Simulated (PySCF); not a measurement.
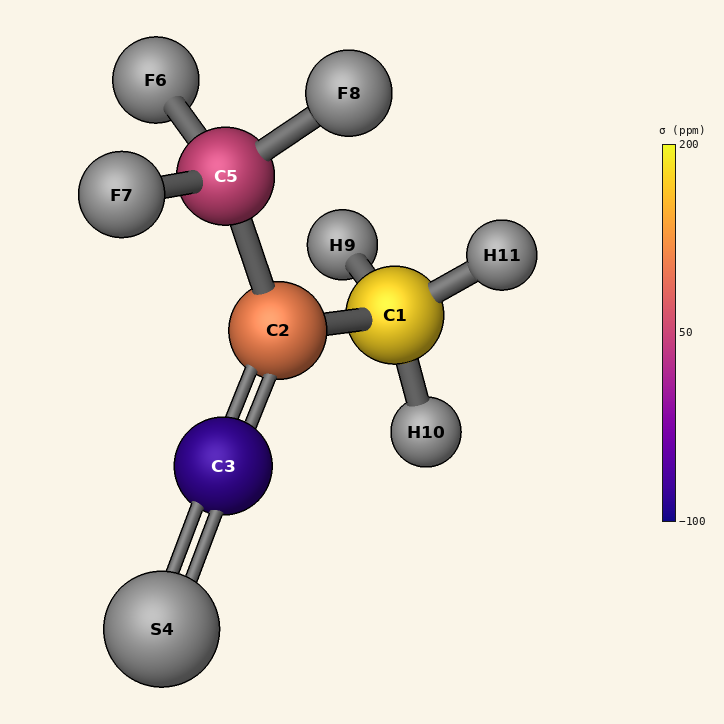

Atoms are coloured by their isotropic NMR shieldings (C only, the others grey). The geometry was computed by an optimisation with GFN2-xTB. No frequency run is at hand to confirm it as a minimum. Level of theory: GIAO PBE0/pcSseg-1 NMR shielding, non-relativistic, gas phase (PySCF 2.14.0).

Question: Which C atom is the most shielded (lowest chemical shift)?

Answer: C1 (174.8 ppm).

Question: Which C atom is the least shielded (highest chemical shift)?

Answer: C3 (−78.4 ppm).

Question: How wide is the range of C shifts?

Answer: 253.2 ppm.

List the isotropic NMR shieldings of the C atoms.

```tsv
atom	σ (ppm)
C1	174.8
C2	106.8
C3	−78.4
C5	49.0
```

The PBE0/pcSseg-1 NMR shielding run behind this (11 atoms in its input) took 23 s of wall time on one thread of Intel Xeon Platinum 8488C, with a peak memory of 0.72 GiB. The host was shared with other jobs.
